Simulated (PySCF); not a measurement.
Polarizability calculation of C$_{2}$H$_{4}$Ge

C$_{2}$H$_{4}$Ge, SMILES C#[C][GeH3], computed with BLYP/6-31G*, RKS (PySCF 2.14.0).

The run did not end well. The geometry comes from this level: PBE0-D4/def2-TZVP.

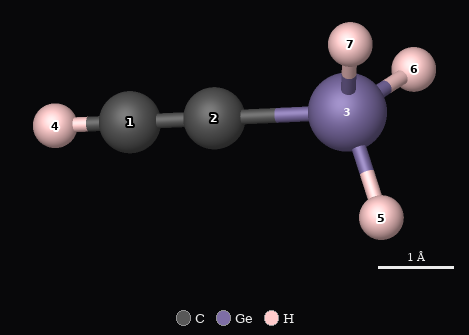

*The input geometry (ball-and-stick view, seen at a tilt; atoms are numbered from 1 in the order of the input). Sticks mark near contacts.*

Bond lengths as drawn: C–C 1.20 Å, C–Ge 1.90 Å, C–H 1.07 Å and Ge–H 1.53 Å.

Input (calc.py)
```python
import numpy
from pyscf import gto, dft
from pyscf.prop.polarizability import rks

mol = gto.Mole()
mol.atom = '''
C     -1.531434    -3.464813     0.243964
C     -0.601311    -1.392161     0.090140
Ge     0.866250     1.873852    -0.153068
H     -2.354221    -5.298225     0.380213
H      0.242641     2.978775    -2.757299
H     -0.240751     3.545882     1.937536
H      3.734288     1.627999     0.171965
'''
mol.max_memory = 1860
mol.basis = '6-31g*'
mol.verbose = 3
mol.unit = 'bohr'
mol.build()

mf = dft.RKS(mol)
mf.xc = 'blyp'
mf.conv_tol = 1e-10
mf.grids.level = 4
mf.kernel()
if not mf.converged:
    mf = mf.newton().run(mf.mo_coeff, mf.mo_occ)

energy = mf.e_tot
print('Final energy', energy)
pol = rks.Polarizability(mf)
alpha = pol.polarizability()
print('isotropic polarizability %.4f bohr^3' % (numpy.trace(alpha) / 3))
alpha_w = pol.polarizability_with_freq(freq=0.0774)
```

Command:
```bash
OMP_NUM_THREADS=1 python calc.py
```

Log
```
converged SCF energy = -2155.26054558443
Final energy -2155.2605455844277
isotropic polarizability 42.3309 bohr^3
```

What the run reported

| quantity | value |
| --- | --- |
| outcome | stopped at the time limit |
| basis functions | 68 |
| hardware | 1 thread of Arm Neoverse V2, 24 GiB of memory available, shared host |
| wall time | 5.8 min |
| peak memory | 0.43 GiB |

The run was cut off by its time limit, so the output is incomplete.
